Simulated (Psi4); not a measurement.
## Run report: AlH3 (charge −1), energy and gradient calculation

System: AlH3, charge −1, multiplicity 2.
Method: M06-L/aug-cc-pVTZ, UKS (Psi4 1.11).

The geometry is that of the parent species in another charge or spin state. The geometry comes from this level: GFN2-xTB.

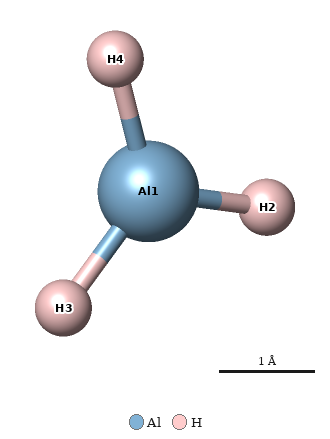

Fig. 1: The structure (ball-and-stick view, seen at a tilt; atoms are numbered from 1 in the order of the input). Sticks mark near contacts. Bond lengths as drawn: Al–H 1.55 Å.

Input file (alh3.py):
```python
import psi4

psi4.set_memory(1600000000)
psi4.set_num_threads(1)
psi4.set_output_file('psi4.out', False)

molecule = psi4.geometry("""
-1 2
Al    -0.000010    -0.000020     0.000020
H      1.552650    -0.030520     0.014610
H     -0.749810     1.359840    -0.019120
H     -0.802830    -1.329300     0.004480
units angstrom
symmetry c1
""")

options = {'reference': 'uks', 'puream': True, 'e_convergence': 1e-09, 'd_convergence': 1e-08, 'scf_type': 'pk', 'dft_radial_points': 99, 'dft_spherical_points': 590, 'maxiter': 200}
psi4.set_options(options)

result, w = psi4.gradient('m06-l/aug-cc-pVTZ', return_wfn=True)
psi4.oeprop(w, 'QUADRUPOLE', 'MULLIKEN_CHARGES', 'LOWDIN_CHARGES')
print('gradient / Eh bohr^-1')
print(result.np.round(6))
print(f'energy = {w.energy():.10f} Eh')
for k, v in sorted(psi4.core.scalar_variables().items()):
    print(f'{k:45s} {v:18.10f}')
```

Hardware: 1 thread of Intel Xeon @ 2.50GHz (Skylake/Cascade Lake), 64 GiB of memory available, shared host.

Launch command:
```bash
python alh3.py
```

What the program printed:
```
Psi4 1.11 release

gradient() will perform analytic gradient computation.

   => Loading Basis Set <=

    Name: AUG-CC-PVTZ
    Role: ORBITAL
    Keyword: BASIS

         ---------------------------------------------------------
                                   SCF
                              UKS Reference
                        1 Threads,   1525 MiB Core
         ---------------------------------------------------------

  ==> Geometry <==

    Molecular point group: c1
    Full point group: C1

    Geometry (in Angstrom), charge = -1, multiplicity = 2:

       Center              X                  Y                   Z               Mass
    ------------   -----------------  -----------------  -----------------  -----------------
         AL          -0.000001343542    -0.000002687084     0.000003022970    26.981538530000
         H            1.552658656458    -0.030502687084     0.014593022970     1.007825032230
         H           -0.749801343542     1.359857312916    -0.019136977030     1.007825032230
         H           -0.802821343542    -1.329282687084     0.004463022970     1.007825032230

  Running in c1 symmetry.

  Rotational constants: A =      4.62397  B =      4.62344  C =      2.31185 [cm^-1]
  Rotational constants: A = 138623.22916  B = 138607.32477  C =  69307.63830 [MHz]
  Nuclear repulsion =   13.879459646128723

  Charge       = -1
  Multiplicity = 2
  Electrons    = 17
  Nalpha       = 9
  Nbeta        = 8

  ==> Algorithm <==

  SCF Algorithm Type is PK.
  DIIS enabled.
  MOM disabled.
  Fractional occupation disabled.
  Guess Type is SAD.
  Energy threshold   = 1.00e-09
  Density threshold  = 1.00e-08
  Integral threshold = 1.00e-12

  ==> Primary Basis <==

  Basis Set: AUG-CC-PVTZ
    Blend: AUG-CC-PVTZ
    Number of shells: 43
    Number of basis functions: 119
    Number of Cartesian functions: 134
    Spherical Harmonics?: true
    Max angular momentum: 3

  ==> DFT Potential <==

   => LibXC <=

    Version 7.1.2

   => Composite Functional: M06-L <=

    M06-L Meta-GGA XC Functional

    Deriv               =              1
    GGA                 =           TRUE
    Meta                =           TRUE

    Exchange Hybrid     =          FALSE
    MP2 Hybrid          =          FALSE

   => Exchange Functionals <=

    1.0000   XC_MGGA_X_M06_L

   => Correlation Functionals <=

    1.0000   XC_MGGA_C_M06_L

   => LibXC Density Thresholds  <==

    XC_MGGA_C_M06_L:  1.00E-12
    XC_MGGA_X_M06_L:  1.00E-15

   => Molecular Quadrature <=

    Radial Scheme          =       TREUTLER
    Pruning Scheme         =           NONE
    Nuclear Scheme         =       TREUTLER

    Blocking Scheme        =         OCTREE
    BS radius alpha        =              1
    Pruning alpha          =              1
    Radial Points          =             99
    Spherical Points       =            590
    Total Points           =         227891
    Total Blocks           =           1690
    Max Points             =            256
    Max Functions          =            119
    Weights Tolerance      =       1.00E-15

  ==> Integral Setup <==

  Using in-core PK algorithm.
   Calculation information:
      Number of atoms:                   4
      Number of AO shells:              43
      Number of primitives:             97
      Number of atomic orbitals:       134
      Number of basis functions:       119

      Integral cutoff                 1.00e-12
      Number of threads:                 1

  Performing in-core PK
  Using 50986740 doubles for integral storage.
  We computed 447837 shell quartets total.
  Whereas there are 447931 unique shell quartets.

  ==> DiskJK: Disk-Based J/K Matrices <==

    J tasked:                  Yes
    K tasked:                   No
    wK tasked:                  No
    Memory [MiB]:             1029
    Schwarz Cutoff:          1E-12

  Cached 5.9% of DFT collocation blocks in 0.111 [GiB].

  Minimum eigenvalue in the overlap matrix is 3.7789801285E-04.
  Reciprocal condition number of the overlap matrix is 4.9942779937E-05.
    Using symmetric orthogonalization.

  ==> Pre-Iterations <==

  SCF Guess: Superposition of Atomic Densities via on-the-fly atomic UHF (no occupation information).

   -------------------------
    Irrep   Nso     Nmo
   -------------------------
     A        119     119
   -------------------------
    Total     119     119
   -------------------------

  ==> Iterations <==

                        Total Energy        Delta E     RMS |[F,P]|

   @UKS iter SAD:  -243.76105728478765   -2.43761e+02   0.00000e+00
   @UKS iter   1:  -244.08098422662232   -3.19927e-01   3.00827e-03 DIIS/ADIIS
   @UKS iter   2:  -244.09090749989377   -9.92327e-03   2.62928e-03 DIIS/ADIIS
   @UKS iter   3:  -244.19038103459241   -9.94735e-02   6.78964e-04 DIIS/ADIIS
   @UKS iter   4:  -244.20070329268299   -1.03223e-02   1.73336e-04 DIIS/ADIIS
   @UKS iter   5:  -244.20247314584131   -1.76985e-03   1.27643e-04 DIIS/ADIIS
   @UKS iter   6:  -244.20294615612568   -4.73010e-04   7.33243e-05 DIIS
   @UKS iter   7:  -244.20309721063757   -1.51055e-04   4.41534e-05 DIIS
   @UKS iter   8:  -244.20314919822562   -5.19876e-05   9.17231e-06 DIIS
   @UKS iter   9:  -244.20315492108031   -5.72285e-06   6.41976e-06 DIIS
   @UKS iter  10:  -244.20315583898207   -9.17902e-07   9.67924e-07 DIIS
   @UKS iter  11:  -244.20315585648117   -1.74991e-08   5.40671e-07 DIIS
   @UKS iter  12:  -244.20315586300208   -6.52091e-09   8.00278e-08 DIIS
   @UKS iter  13:  -244.20315586321283   -2.10747e-10   2.30997e-08 DIIS
   @UKS iter  14:  -244.20315586322164   -8.81073e-12   1.43944e-08 DIIS
   @UKS iter  15:  -244.20315586322619   -4.54747e-12   2.68870e-09 DIIS
  Energy and wave function converged.

  ==> Post-Iterations <==

   Electrons on quadrature grid:
      Nalpha   =    8.9977742334 ; deviation = -2.226e-03
      Nbeta    =    7.9999987661 ; deviation = -1.234e-06
      Ntotal   =   16.9977729995 ; deviation = -2.227e-03

   @Spin Contamination Metric:   4.028947338E-03
   @S^2 Expected:                7.500000000E-01
   @S^2 Observed:                7.540289473E-01
   @S   Expected:                5.000000000E-01
   @S   Observed:                5.000000000E-01

    Orbital Energies [Eh]
    ---------------------

    Alpha Occupied:

       1A    -55.546324     2A     -3.884062     3A     -2.395072
       4A     -2.387305     5A     -2.387305     6A     -0.210077
       7A     -0.098581     8A     -0.098577     9A      0.060823

    Alpha Virtual:

      10A      0.091070    11A      0.091086    12A      0.101261
      13A      0.105568    14A      0.142525    15A      0.168821
      16A      0.168821    17A      0.173105    18A      0.173110
      19A      0.186850    20A      0.195211    21A      0.195213
      22A      0.254272    23A      0.268911    24A      0.282998
      25A      0.283001    26A      0.332705    27A      0.332707
      28A      0.338431    29A      0.341097    30A      0.341098
      31A      0.403987    32A      0.404737    33A      0.404740
      34A      0.418903    35A      0.426195    36A      0.426196
      37A      0.455197    38A      0.515591    39A      0.525381
      40A      0.525381    41A      0.547998    42A      0.548001
      43A      0.583817    44A      0.583822    45A      0.587158
      46A      0.654163    47A      0.656632    48A      0.703265
      49A      0.703271    50A      0.776971    51A      0.796473
      52A      0.796488    53A      0.906004    54A      0.963028
      55A      0.974551    56A      0.974556    57A      0.977246
      58A      0.989878    59A      0.989886    60A      0.990992
      61A      0.998359    62A      0.998363    63A      1.065282
      64A      1.065292    65A      1.087550    66A      1.087562
      67A      1.128409    68A      1.156463    69A      1.156465
      70A      1.220770    71A      1.220783    72A      1.232066
      73A      1.278854    74A      1.283997    75A      1.341975
      76A      1.341995    77A      1.354154    78A      1.354165
      79A      1.570816    80A      1.593837    81A      1.708127
      82A      1.708163    83A      1.709516    84A      1.709567
      85A      1.837212    86A      2.037840    87A      2.037861
      88A      2.152242    89A      2.444078    90A      2.741799
      91A      2.741807    92A      3.176777    93A      3.398604
      94A      3.398639    95A      4.051746    96A      4.119512
      97A      4.120094    98A      4.121974    99A      4.122082
     100A      4.128586   101A      4.128600   102A      4.214678
     103A      4.214720   104A      4.289754   105A      4.289826
     106A      4.307020   107A      4.455589   108A      4.489016
     109A      4.521352   110A      4.521577   111A      4.531678
     112A      4.531970   113A      4.580644   114A      4.623347
     115A      4.623433   116A      5.044281   117A      5.260980
     118A      5.261059   119A      5.552926

    Beta Occupied:

       1A    -55.545114     2A     -3.883054     3A     -2.391487
       4A     -2.386779     5A     -2.386779     6A     -0.198127
       7A     -0.098144     8A     -0.098140

    Beta Virtual:

       9A      0.113182    10A      0.200501    11A      0.210340
      12A      0.212343    13A      0.212348    14A      0.246715
      15A      0.246730    16A      0.260039    17A      0.260058
      18A      0.271818    19A      0.272359    20A      0.310352
      21A      0.339456    22A      0.351627    23A      0.351645
      24A      0.384391    25A      0.387943    26A      0.388057
      27A      0.388066    28A      0.398790    29A      0.409907
      30A      0.409911    31A      0.437834    32A      0.437879
      33A      0.471143    34A      0.471578    35A      0.471688
      36A      0.478284    37A      0.506540    38A      0.506544
      39A      0.529607    40A      0.588842    41A      0.588856
      42A      0.602819    43A      0.617141    44A      0.617507
      45A      0.650225    46A      0.658819    47A      0.669183
      48A      0.708721    49A      0.708742    50A      0.746146
      51A      0.781465    52A      0.781481    53A      0.888120
      54A      0.938855    55A      0.942879    56A      0.942889
      57A      0.964254    58A      0.980554    59A      0.980580
      60A      0.994910    61A      0.994915    62A      1.008677
      63A      1.049756    64A      1.049765    65A      1.085031
      66A      1.085047    67A      1.134150    68A      1.137533
      69A      1.137627    70A      1.198048    71A      1.198061
      72A      1.236444    73A      1.268801    74A      1.275801
      75A      1.327675    76A      1.327700    77A      1.336542
      78A      1.336566    79A      1.553499    80A      1.585370
      81A      1.680257    82A      1.680294    83A      1.695981
      84A      1.696031    85A      1.820188    86A      2.035050
      87A      2.035076    88A      2.129597    89A      2.434155
      90A      2.741277    91A      2.741290    92A      3.174062
      93A      3.380852    94A      3.380891    95A      4.025401
      96A      4.096368    97A      4.097159    98A      4.097313
      99A      4.098322   100A      4.099852   101A      4.099899
     102A      4.201906   103A      4.201962   104A      4.265339
     105A      4.265411   106A      4.294137   107A      4.443191
     108A      4.501758   109A      4.502207   110A      4.502457
     111A      4.541081   112A      4.541460   113A      4.563179
     114A      4.609433   115A      4.609503   116A      5.023656
     117A      5.251721   118A      5.251826   119A      5.547143

    Final Occupation by Irrep:
              A
    DOCC [     8 ]
    SOCC [     1 ]
    NA   [     9 ]
    NB   [     8 ]

  @UKS Final Energy:  -244.20315586322619

   => Energetics <=

    Nuclear Repulsion Energy =             13.8794596461287227
    One-Electron Energy =                -369.6284443287511294
    Two-Electron Energy =                 131.4310683875746406
    DFT Exchange-Correlation Energy =     -19.8852395681784202
    Empirical Dispersion Energy =           0.0000000000000000
    VV10 Nonlocal Energy =                  0.0000000000000000
    Total Energy =                       -244.2031558632261863

  UHF NO Occupations:
  HONO-2 :    7  A 1.9998500
  HONO-1 :    8  A 1.9982934
  HONO-0 :    9  A 1.0000000
  LUNO+0 :   10  A 0.0017066
  LUNO+1 :   11  A 0.0001500
  LUNO+2 :   12  A 0.0001500
  LUNO+3 :   13  A 0.0000082

Computation Completed

Properties will be evaluated at   0.000000,   0.000000,   0.000000 [a0]

Properties computed using the SCF density matrix

 Multipole Moments:

 ------------------------------------------------------------------------------------
     Multipole            Electronic (a.u.)      Nuclear  (a.u.)        Total (a.u.)
 ------------------------------------------------------------------------------------

 L = 1.  Multiply by 2.5417464519 to convert [e a0] to [Debye]
 Dipole X            :         -0.0000897            0.0000350           -0.0000548
 Dipole Y            :         -0.0001036            0.0000699           -0.0000337
 Dipole Z            :         -0.0000232           -0.0000787           -0.0001019
 Magnitude           :                                                    0.0001204

 ------------------------------------------------------------------------------------

	total time  =         82 seconds =       1.37 minutes

         ------------------------------------------------------------
                                   SCF GRAD
         ------------------------------------------------------------

  ==> Geometry <==

    Molecular point group: c1
    Full point group: C1

    Geometry (in Angstrom), charge = -1, multiplicity = 2:

       Center              X                  Y                   Z               Mass
    ------------   -----------------  -----------------  -----------------  -----------------
         AL          -0.000001343542    -0.000002687084     0.000003022970    26.981538530000
         H            1.552658656458    -0.030502687084     0.014593022970     1.007825032230
         H           -0.749801343542     1.359857312916    -0.019136977030     1.007825032230
         H           -0.802821343542    -1.329282687084     0.004463022970     1.007825032230

  Nuclear repulsion =   13.879459646128723

  ==> Basis Set <==

  Basis Set: AUG-CC-PVTZ
    Blend: AUG-CC-PVTZ
    Number of shells: 43
    Number of basis functions: 119
    Number of Cartesian functions: 134
    Spherical Harmonics?: true
    Max angular momentum: 3

  ==> DirectJKGrad: Integral-Direct SCF Gradients <==

    Gradient:                    1
    J tasked:                  Yes
    K tasked:                   No
    wK tasked:                  No
    Integrals threads:           1
    Schwarz Cutoff:          1E-12

  ==> DFT Potential <==

   => LibXC <=

    Version 7.1.2

   => Composite Functional: M06-L <=

    M06-L Meta-GGA XC Functional

    Deriv               =              1
    GGA                 =           TRUE
    Meta                =           TRUE

    Exchange Hybrid     =          FALSE
    MP2 Hybrid          =          FALSE

   => Exchange Functionals <=

    1.0000   XC_MGGA_X_M06_L

   => Correlation Functionals <=

    1.0000   XC_MGGA_C_M06_L

   => LibXC Density Thresholds  <==

    XC_MGGA_C_M06_L:  1.00E-12
    XC_MGGA_X_M06_L:  1.00E-15

   => Molecular Quadrature <=

    Radial Scheme          =       TREUTLER
    Pruning Scheme         =           NONE
    Nuclear Scheme         =       TREUTLER

    Blocking Scheme        =         OCTREE
    BS radius alpha        =              1
    Pruning alpha          =              1
    Radial Points          =             99
    Spherical Points       =            590
    Total Points           =         227891
    Total Blocks           =           1690
    Max Points             =            256
    Max Functions          =            119
    Weights Tolerance      =       1.00E-15

  -Total Gradient:
     Atom            X                  Y                   Z
    ------   -----------------  -----------------  -----------------
       1       -0.000018971914    -0.000021904730    -0.000002297562
       2       -0.011358918189     0.000218953692    -0.000106151816
       3        0.005485028081    -0.009950096761     0.000140581292
       4        0.005893712702     0.009751393183    -0.000032132821

	total time  =         20 seconds =       0.33 minutes

Properties will be evaluated at   0.000000,   0.000000,   0.000000 [a0]
OEProp: No title given, name of density matrix used for the following properties is 'SCF alpha density'

 Multipole Moments:

 ------------------------------------------------------------------------------------
     Multipole            Electronic (a.u.)      Nuclear  (a.u.)        Total (a.u.)
 ------------------------------------------------------------------------------------

 L = 1.  Multiply by 2.5417464519 to convert [e a0] to [Debye]
 Dipole X            :         -0.0000897            0.0000350           -0.0000548
 Dipole Y            :         -0.0001036            0.0000699           -0.0000337
 Dipole Z            :         -0.0000232           -0.0000787           -0.0001019
 Magnitude           :                                                    0.0001204

 L = 2.  Multiply by 1.3450342976 to convert [e a0^2] to [Debye ang]
 Quadrupole XX       :        -35.0916281           12.9182308          -22.1733973
 Quadrupole XY       :          0.0002460            0.0006907            0.0009367
 Quadrupole XZ       :         -0.0264884            0.1193589            0.0928705
 Quadrupole YY       :        -35.0899555           12.9170228          -22.1729327
 Quadrupole YZ       :          0.0256658           -0.1157072           -0.0900414
 Quadrupole ZZ       :        -32.2256607            0.0021394          -32.2235213
 Traceless XX        :         -0.9558800            4.3057665            3.3498865
 Traceless YY        :         -0.9542074            4.3045585            3.3503511
 Traceless ZZ        :          1.9100874           -8.6103249           -6.7002375

 ------------------------------------------------------------------------------------
  Mulliken Charges: (a.u.)
   Center  Symbol    Alpha    Beta     Spin     Total
       1    AL     6.91663  5.86790  1.04873  0.21547
       2     H     0.69444  0.71068 -0.01625 -0.40512
       3     H     0.69450  0.71077 -0.01627 -0.40527
       4     H     0.69443  0.71065 -0.01621 -0.40508

   Total alpha =  9.00000, Total beta =  8.00000, Total charge = -1.00000

  Lowdin Charges: (a.u.)
   Center  Symbol    Alpha    Beta     Spin     Total
       1    AL     6.74478  6.00592  0.73886  0.24931
       2     H     0.75172  0.66468  0.08704 -0.41641
       3     H     0.75173  0.66469  0.08704 -0.41643
       4     H     0.75176  0.66471  0.08705 -0.41647

  Total alpha =  9.00000, Total beta =  8.00000, Total charge = -1.00000
```

Standard output:
```
gradient / Eh bohr^-1
[[-1.9000e-05 -2.2000e-05 -2.0000e-06]
 [-1.1359e-02  2.1900e-04 -1.0600e-04]
 [ 5.4850e-03 -9.9500e-03  1.4100e-04]
 [ 5.8940e-03  9.7510e-03 -3.2000e-05]]
energy = -244.2031558632 Eh
CURRENT ENERGY                                   -244.2031558632
CURRENT REFERENCE ENERGY                         -244.2031558632
DD SOLVATION ENERGY                                 0.0000000000
DFT FUNCTIONAL TOTAL ENERGY                      -244.2031558632
DFT TOTAL ENERGY                                 -244.2031558632
DFT VV10 ENERGY                                     0.0000000000
DFT XC ENERGY                                     -19.8852395682
GRID ELECTRONS ALPHA                                8.9977742334
GRID ELECTRONS BETA                                 7.9999987661
GRID ELECTRONS TOTAL                               16.9977729995
NUCLEAR REPULSION ENERGY                           13.8794596461
ONE-ELECTRON ENERGY                              -369.6284443288
PCM POLARIZATION ENERGY                             0.0000000000
PE ENERGY                                           0.0000000000
SCF ITERATION ENERGY                             -244.2031558632
SCF ITERATIONS                                     15.0000000000
SCF TOTAL ENERGY                                 -244.2031558632
TWO-ELECTRON ENERGY                               131.4310683876
XC GRID RADIAL POINTS                              99.0000000000
XC GRID SPHERICAL POINTS                          590.0000000000
XC GRID TOTAL POINTS                           227891.0000000000
```

Summary:

| quantity | value |
| --- | --- |
| outcome | converged |
| total energy | −244.203156 hartree |
| basis functions | 119 |
| largest force | 0.586 eV/Å |
| ⟨S²⟩ | 0.754 |
| wall time | 1.7 min |
| peak memory | 0.91 GiB |

Notes:

Also noted for this run: unbound anion.
